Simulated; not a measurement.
# Charge states of N_C in C

N on a C site (N_C) in C (Fd3̄m), in a supercell of 216 atoms, by PBEsol. Formation energies are given with chemical potentials of the pure elements. The solid line is the lowest formation energy, dotted lines continue each charge state, and the slope is the charge.

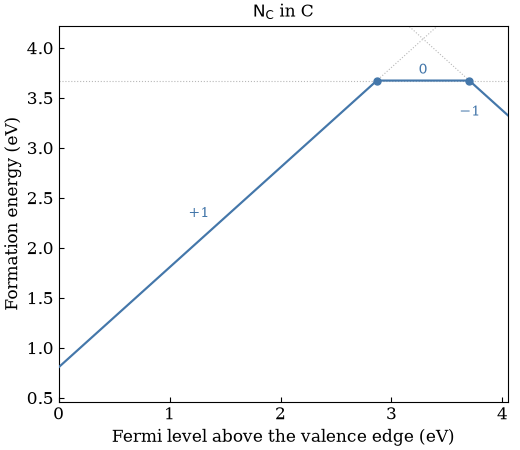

As the Fermi level rises through the gap, the lowest state goes +1 → 0 → −1. The transition levels are ε(+1/0) = 2.87 eV and ε(0/−1) = 3.70 eV above the valence edge.

Charge states from +1 to −1 were run. The corrections for finite cell size reach 0.31 eV. The gap of 4.05 eV is that of PBEsol, which is as a rule too small; with a hybrid functional levels can move by an eV or more too. The chemical potential of N is that of the pure element; where a compound with the host's elements holds it more firmly, the true limit is lower, which raises all these energies alike and leaves the levels alone.

Values given without a source come from calculations.

Wall times in the study that this comes from, which may hold more runs than are used here, on shared hosts:

| run | level | formula | atoms | charge | k-mesh | cutoff | hardware | wall time |
| --- | --- | --- | --- | --- | --- | --- | --- | --- |
| DFPT phonons | PBEsol | C | 2 | 0 | 11×11×11 | 420 eV | 1 × NVIDIA GB200 (shared by up to 2 runs) with 32 threads of Arm Neoverse V2 | 4.8 s |
| SCF | PBEsol | C | 2 | 0 | 13×13×13 | 420 eV | 1 × NVIDIA GB200 (shared by up to 2 runs) with 32 threads of Arm Neoverse V2 | 0.71 s |
| SCF | PBEsol | C | 216 | 0 | 1×1×1 | 420 eV | 1 × NVIDIA GB200 (shared by up to 2 runs) with 32 threads of Arm Neoverse V2 | 1.3 s |
| relaxation of atoms | PBEsol | C215N | 216 | -1 | 1×1×1 | 420 eV | 1 × NVIDIA GB200 (shared by up to 2 runs) with 32 threads of Arm Neoverse V2 | 18 s |
| relaxation of atoms | PBEsol, spin-polarised | C215N | 216 | 0 | 1×1×1 | 420 eV | 1 × NVIDIA GB200 (shared by up to 2 runs) with 32 threads of Arm Neoverse V2 | 13 s |
| relaxation of atoms | PBEsol | C215N | 216 | +1 | 1×1×1 | 420 eV | 1 × NVIDIA GB200 (shared by up to 2 runs) with 32 threads of Arm Neoverse V2 | 6.9 s |
| relaxation of atoms | PBEsol | C | 8 | 0 | 3×3×3 | 420 eV | 1 × NVIDIA GB200 (shared by up to 2 runs) with 32 threads of Arm Neoverse V2 | 1 s |
| SCF, from a saved state | PBEsol | C215N | 216 | -1 | 2×2×2 | 420 eV | 1 × NVIDIA GB200 (shared by up to 2 runs) with 32 threads of Arm Neoverse V2 | 3.9 s |
| SCF and fields at the nuclei, from a saved state | PBEsol, spin-polarised | C215N | 216 | 0 | 2×2×2 | 420 eV | 1 × NVIDIA GB200 (shared by up to 2 runs) with 32 threads of Arm Neoverse V2 | 11 s |
| SCF, from a saved state | PBEsol | C215N | 216 | +1 | 2×2×2 | 420 eV | 1 × NVIDIA GB200 (shared by up to 2 runs) with 32 threads of Arm Neoverse V2 | 3.3 s |
| SCF and bands | PBEsol | C | 8 | 0 | 6×6×6 | 420 eV | 1 × NVIDIA GB200 (shared by up to 2 runs) with 32 threads of Arm Neoverse V2 | 1.5 s |
| place-levels (post-processing) | PBEsol | C215N | 216 | 0 | – | – | 32 threads of Arm Neoverse V2 | 0.53 s |

Each time is that of one step. Some steps read the files of earlier runs, which need not all be listed here.
